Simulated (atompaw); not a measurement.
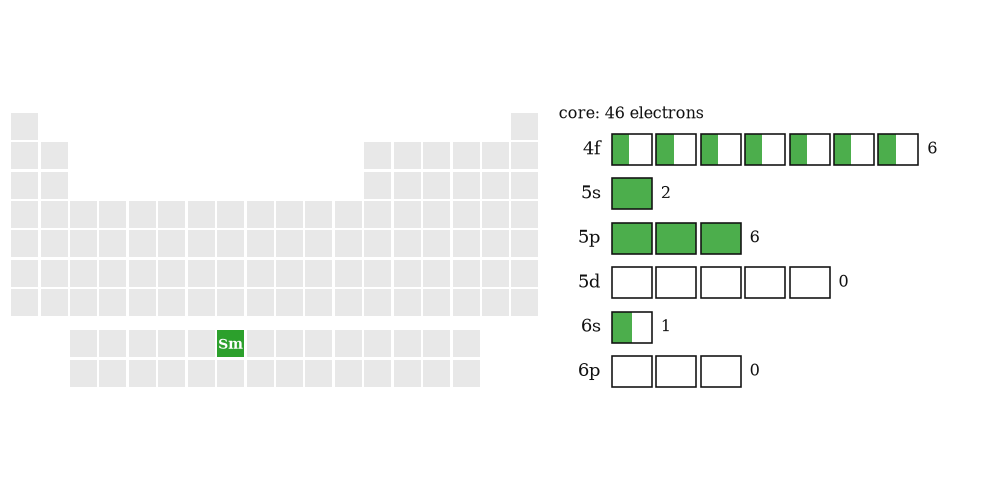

*Left, the place of samarium in the periodic table; right, the valence shells of the reference configuration: a box for each of the 2l + 1 orbitals, shaded by the share of the shell that is filled, with the electron count at the right.*

## Run report: Sm, pseudopotential generation

System: samarium (Sm, Z = 62), core [Kr] 4d10, reference valence 4f6 5s2 5p6 5d0 6s1 6p0 (an ion of charge +1), valence charge 16.
Method: PAW (atompaw) potential, PBE, scalar-relativistic, made with atompaw 4.2.0.5.

Input:
```
Sm 62
GGA-PBE scalarrelativistic loggrid 2001 logderivrange -6 5 276
6 6 5 4 0 0
6 0 1
6 1 0
5 2 0
4 3 6
0 0 0
c
c
c
c
v
v
c
c
c
v
v
c
c
v
v
3
3.00 2.65 2.65 2.95
n
n
y
0.1
n
y
-0.2
n
custom rrkj gramschmidtortho sinc
4 0 troulliermartins
1.75
3.00
2.50
3.00
3.00
3.00
0.85
0.85
```

The lines that ask for output files, and the closing END, are left off the end of the input.

Command:
```bash
atompaw < Sm.input > Sm.log
```

The program's output:
```
 Completed calculations for Sm (AE)

 Exchange-correlation type: GGA, Perdew-Burke-Ernzerhof

 Radial integration grid is logarithmic
 r0 =   1.0892634E-04 h =   6.7534333E-03   n =      2001 rmax =   8.0000000E+01

 Scalar relativistic calculation

 AEatom converged in  38 iterations
   nz     =  62.00
   delta  =       1.186050658415E-15

 All Electron Orbital energies:
  n  l      occupancy      energy
  1  0      2.0000000E+00 -3.4313854E+03
  2  0      2.0000000E+00 -5.6109285E+02
  3  0      2.0000000E+00 -1.2328030E+02
  4  0      2.0000000E+00 -2.4854128E+01
  5  0      2.0000000E+00 -3.6329929E+00
  6  0      1.0000000E+00 -6.1882986E-01
  2  1      6.0000000E+00 -5.0053182E+02
  3  1      6.0000000E+00 -1.0435153E+02
  4  1      6.0000000E+00 -1.8635333E+01
  5  1      6.0000000E+00 -2.1590536E+00
  6  1      0.0000000E+00 -3.9011537E-01
  3  2      1.0000000E+01 -7.8739425E+01
  4  2      1.0000000E+01 -9.9138135E+00
  5  2      0.0000000E+00 -5.2931881E-01
  4  3      6.0000000E+00 -6.2954333E-01

 Total energy
   Total                    :   -20853.98813163139130

 ---
 Completed calculations for Sm (SC)

 Exchange-correlation type: GGA, Perdew-Burke-Ernzerhof

 Radial integration grid is logarithmic
 r0 =   1.0892634E-04 h =   6.7534333E-03   n =      2001 rmax =   8.0000000E+01

 Scalar relativistic calculation

 SCatom converged in   4 iterations
   nz     =  62.00
   delta  =       3.099856166025E-17

 Valence Electron Orbital energies:
  n  l      occupancy      energy
   5  0      2.0000000E+00 -3.6329929E+00
   6  0      1.0000000E+00 -6.1882986E-01
   5  1      6.0000000E+00 -2.1590536E+00
   6  1      0.0000000E+00 -3.9011537E-01
   5  2      0.0000000E+00 -5.2931881E-01
   4  3      6.0000000E+00 -6.2954333E-01

 Total energy
   Total                    :   -20853.98813162738588
   Valence                  :     -603.39524979847965

 PAW parameters:
       lmax =            3
         rc =    3.0036347465589861
        irc =         1515
   rc_shape =    2.6598152090745120
    rc_vloc =    2.6598152090745120
    rc_core =    2.9633363465455096
   Vloc: Norm-conserving Troullier-Martins with l= 4;e=   0.0000E+00
   Projector type: RRKJ pseudization + Gram-Schmidt ortho.
   Sinc^2 compensation charge shape zeroed at   2.6598E+00

 Number of basis functions     8
 No.   n  nodes  l      Energy         Cp coeff         Occ
  1    5    4    0   -0.3632993E+01  0.1000000E+01  0.2000000E+01
  2    6    5    0   -0.6188299E+00  0.8882555E+00  0.1000000E+01
  3    5    3    1   -0.2159054E+01  0.1000000E+01  0.6000000E+01
  4    6    4    1   -0.3901154E+00 -0.6235287E+00  0.0000000E+00
  5    5    2    2   -0.5293188E+00  0.1000000E+01  0.0000000E+00
  6  999    3    2    0.1000000E+00  0.4781661E-01  0.0000000E+00
  7    4    0    3   -0.6295433E+00  0.1000000E+01  0.6000000E+01
  8  999    1    3   -0.2000000E+00  0.2753732E-03  0.0000000E+00

 Eigenvalues of overlap operator (in the basis of projectors):
    1       -3.68535169E-01
    2        1.28370505E-01
    3        2.40366960E-01
    4        1.17129195E+00
    5        6.39906487E+00
    6        1.87734719E+01
    7        2.68371292E+01
    8        4.47895893E+01

The overlap operator has at least one negative eigenvalue!
It might be not positive definite...
Program is stopping.
This probably means that your projectors are too similar
or that your PAW basis is incomplete.
Advice: try to change your input parameters (f.i. : reference energies).
```

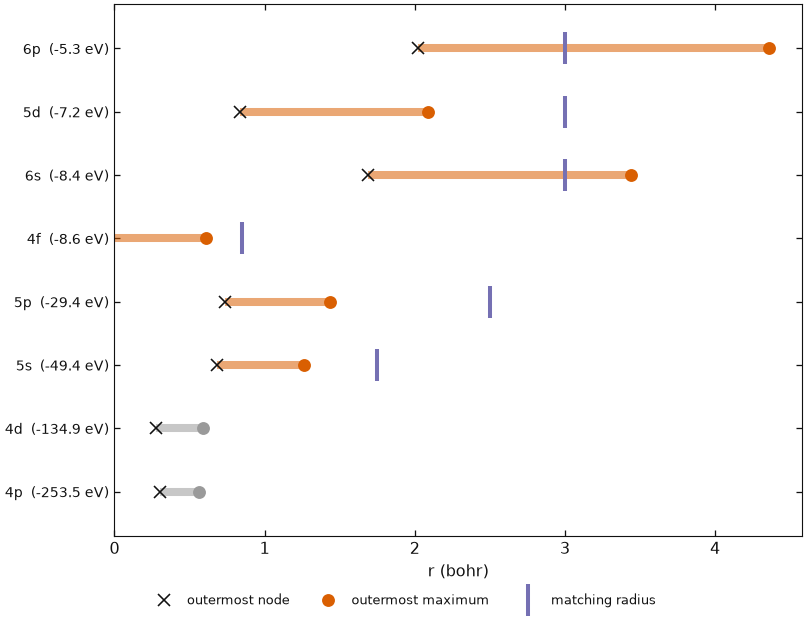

*Outer shells of the all-electron reference atom: each bar runs from the outermost node (or the nucleus) to the outermost maximum of u(r); the tick is the radius chosen for the pseudo-wave. Shells without a tick have no pseudo-wave of their own. Levels, nodes and maxima are from ld1.x, scalar-relativistic.*

- Radii against the shells: 5s: 1.75 bohr, outside the maximum; 5p: 2.50 bohr, outside the maximum; 4f: 0.85 bohr, outside the maximum; 6s: 3.00 bohr, between node and maximum; 5d: 3.00 bohr, outside the maximum; 6p: 3.00 bohr, between node and maximum.

Outcome:

| quantity | value |
| --- | --- |
| outcome | ended with an error |
| hardware | 1 CPU thread, shared host |
| wall time | 17 s |

Diagnosis:

The generator stopped with the message “atompaw: The overlap operator has at least one negative eigenvalue!”. In words: the overlap operator built from these waves and projectors is not positive definite.
